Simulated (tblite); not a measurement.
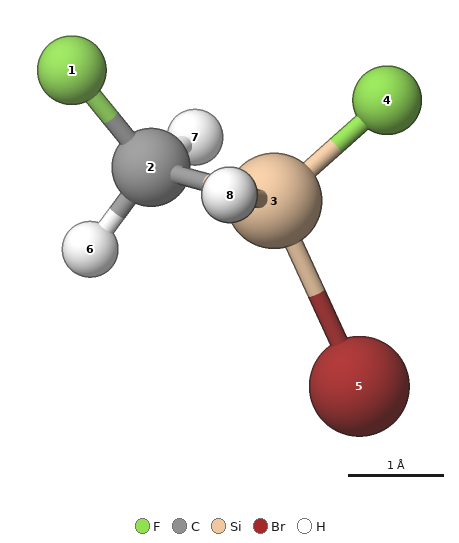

Fig. 1: The starting structure (ball-and-stick view, seen at a tilt; atoms are numbered from 1 in the order of the input).

**Run report: CH3BrF2Si, geometry relaxation**

- system: CH3BrF2Si, SMILES FC[SiH](F)Br
- method: GFN2-xTB, R-SCC (tblite 0.8.0)

The geometry comes from this level: GFN2-xTB.

**Input (run.py)**
```python
import json
import numpy as np
from ase import Atoms
from ase.units import Bohr
from tblite.ase import TBLite
from ase.units import Debye
from ase.optimize import LBFGS
from ase.vibrations import Infrared
from ase.thermochemistry import IdealGasThermo

mol = Atoms(["F", "C", "Si", "F", "Br", "H", "H", "H"], positions=Bohr * np.array([
    [2.205632, -1.306235, 2.807623],
    [1.334903, 0.584436, 1.246010],
    [-1.197444, -0.698821, -0.967937],
    [0.169527, -2.052828, -3.298649],
    [-3.177442, 2.563508, -2.595766],
    [0.631471, 2.087807, 2.477922],
    [2.977282, 1.305668, 0.213709],
    [-2.943929, -2.483554, 0.117087],
]))
start = mol.get_positions()

mol.calc = TBLite(method="GFN2-xTB", multiplicity=1, accuracy=0.1, verbosity=0)
opt = LBFGS(mol, trajectory="opt.traj", logfile="-")
done = opt.run(fmax=0.005, steps=300)
print("converged:", done, "after", opt.nsteps, "steps")
print("Final positions (angstrom):")
for a in mol:
    print(f"{a.symbol:<2} {a.x:12.6f} {a.y:12.6f} {a.z:12.6f}")
print(f"E: {mol.get_potential_energy():.6f} eV")
print(f"Dipole: {np.linalg.norm(mol.get_dipole_moment()) / Debye:.4f} D")
for a, q in zip(mol, mol.get_charges()):
    print(f"{a.symbol}{a.index + 1} {q:+.4f}")
vib = Infrared(mol, delta=0.005, nfree=2)
vib.run()
vib.summary()
nvib = 3 * len(mol) - 6
keep = np.sort(np.argsort(np.abs(vib.get_energies()))[-nvib:])  # drop translations and rotations, keep imaginary modes
hnu = vib.get_energies()[keep]
thermo = IdealGasThermo(vib_energies=hnu, potentialenergy=mol.get_potential_energy(), atoms=mol, geometry="nonlinear",
                        symmetrynumber=1, spin=0.0, ignore_imag_modes=True)
G = thermo.get_gibbs_energy(temperature=700.0, pressure=100000.0)
H, S = thermo.get_enthalpy(700.0, verbose=False), thermo.get_entropy(700.0, 100000.0, verbose=False)
json.dump(dict(energy=mol.get_potential_energy(), forces=mol.get_forces().tolist(), dipole=mol.get_dipole_moment().tolist(), charges=mol.get_charges().tolist(),
               symbols=mol.get_chemical_symbols(), start=start.tolist(), final=mol.positions.tolist(), success=bool(done), hnu=[[e.real, e.imag] for e in hnu], G=G, H=H, S=S, zpe=thermo.get_ZPE_correction(), intensities=vib.intensities[keep].tolist()), open("results.json", "w"))
```

Launch command:
```bash
python run.py
```

**The program's output**
```
Step     Time          Energy          fmax
LBFGS:    0 17:31:03     -518.286545        0.010168
LBFGS:    1 17:31:03     -518.286548        0.003215
converged: True after 1 steps
Final positions (angstrom):
F      1.167160    -0.691223     1.485737
C      0.706358     0.309134     0.659334
Si    -0.633672    -0.369743    -0.512243
F      0.089675    -1.086292    -1.745534
Br    -1.681388     1.356500    -1.373588
H      0.334115     1.104883     1.311288
H      1.575586     0.690974     0.113051
H     -1.557832    -1.314243     0.061954
E: -518.286548 eV
Dipole: 2.6448 D
F1 -0.2692
C2 +0.0130
Si3 +0.5865
F4 -0.2432
Br5 -0.1566
H6 +0.0457
H7 +0.0557
H8 -0.0320
-------------------------------------
 Mode    Frequency        Intensity
  #    meV     cm^-1   (D/Å)^2 amu^-1
-------------------------------------
  0    0.2i      1.3i     0.0128
  1    0.1i      0.9i     0.0057
  2    0.0i      0.0i     0.0000
  3    0.1       0.6      0.0039
  4    0.2       1.4      0.0107
  5    0.3       2.4      0.0034
  6    5.4      43.9      0.3153
  7   13.2     106.5      0.3345
  8   20.3     164.1      0.3771
  9   26.1     210.1      0.9644
 10   31.9     257.4      0.2249
 11   57.2     461.1      0.6631
 12   76.6     617.9      1.9343
 13   79.0     636.8      8.0917
 14   88.7     715.5      1.1328
 15   93.6     754.8      0.3758
 16  106.6     859.4      5.6034
 17  128.8    1038.7      1.0358
 18  148.6    1198.4      0.2818
 19  159.6    1287.6      0.0250
 20  177.6    1432.8      0.1123
 21  305.0    2460.0      4.3413
 22  363.9    2935.0      0.4127
 23  366.1    2953.1      0.6684
-------------------------------------
Zero-point energy: 1.124 eV
Static dipole moment: 2.645 D
Maximum force on atom in `equilibrium`: 0.0032 eV/Å

Enthalpy components at T = 700.00 K:
===============================
Enthalpy components at T = 700.00 K:
===============================
E_pot               -518.287 eV
E_ZPE                  1.124 eV
Cv_trans (0->T)        0.090 eV
Cv_rot (0->T)          0.090 eV
Cv_vib (0->T)          0.482 eV
-------------------------------
U                   -516.499 eV
===============================
(C_v -> C_p)           0.060 eV
-------------------------------
H                   -516.439 eV
===============================

Entropy components at T = 700.00 K and P = 100000.0 Pa:
=================================================
{"":15s}{"S":13s}     {"T*S:13s}
S_trans (1 bar)    0.0019689 eV/K        1.378 eV
S_rot              0.0013444 eV/K        0.941 eV
S_elec             0.0000000 eV/K        0.000 eV
S_vib              0.0015021 eV/K        1.051 eV
S (1 bar -> P)    -0.0000000 eV/K       -0.000 eV
-------------------------------------------------
S                  0.0048154 eV/K        3.371 eV
=================================================

Free energy components at T = 700.00 K and P = 100000.0 Pa:
=======================
    H       -516.439 eV
 -T*S         -3.371 eV
-----------------------
    G       -519.810 eV
=======================
```

**Trajectory as extended XYZ (Å, eV, eV/Å), 2 frames, from step=0 to step=1**
```
8
Properties=species:S:1:pos:R:3:forces:R:3 step=0 energy=-518.28655
F     1.1672   -0.6912    1.4857   -0.0007   0.0005   0.0005
C     0.7064    0.3093    0.6594   -0.0029  -0.0096  -0.0018
Si   -0.6337   -0.3698   -0.5122   -0.0009   0.0040  -0.0023
F     0.0897   -1.0863   -1.7456   -0.0024   0.0013   0.0025
Br   -1.6814    1.3565   -1.3736    0.0029  -0.0035   0.0023
H     0.3342    1.1048    1.3113   -0.0032   0.0044   0.0020
H     1.5755    0.6909    0.1131    0.0053   0.0031  -0.0027
H    -1.5579   -1.3142    0.0620    0.0019  -0.0002  -0.0004
8
Properties=species:S:1:pos:R:3:forces:R:3 step=1 energy=-518.28655
F     1.1672   -0.6912    1.4857   -0.0004  -0.0007   0.0011
C     0.7064    0.3091    0.6593   -0.0003  -0.0017  -0.0008
Si   -0.6337   -0.3697   -0.5122   -0.0015   0.0019  -0.0009
F     0.0897   -1.0863   -1.7455   -0.0018   0.0007   0.0012
Br   -1.6814    1.3565   -1.3736    0.0020  -0.0020   0.0015
H     0.3341    1.1049    1.3113   -0.0017   0.0006  -0.0010
H     1.5756    0.6910    0.1130    0.0016   0.0012  -0.0007
H    -1.5578   -1.3142    0.0619    0.0020   0.0001  -0.0006
```

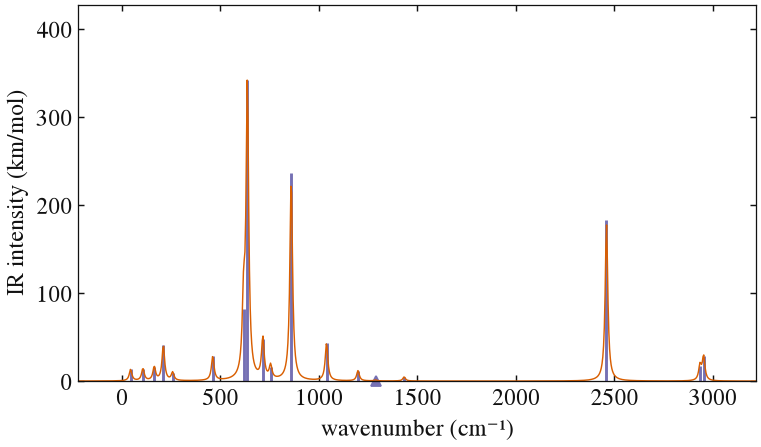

Fig. 2: Harmonic infrared spectrum, unscaled: sticks (degenerate modes added up, dark ones marked on the axis) with a Lorentzian envelope of 16 cm⁻¹ full width, scaled to the tallest stick. 18 modes from 44 to 2953 cm⁻¹, none imaginary. The strongest line is at 637 cm⁻¹ (342 km/mol).

**Summary**

- outcome: converged
- total energy: −19.046679 hartree
- largest force: 0.003 eV/Å
- zero-point energy: 0.041310 hartree
- dipole moment: 2.64 D
- wavenumbers, lowest and highest: 44 and 2953 cm⁻¹
- hardware: 1 thread of Intel Xeon (Sapphire Rapids), 192 GiB of memory available, shared host
- wall time: 2.1 s
- peak memory: 0.12 GiB
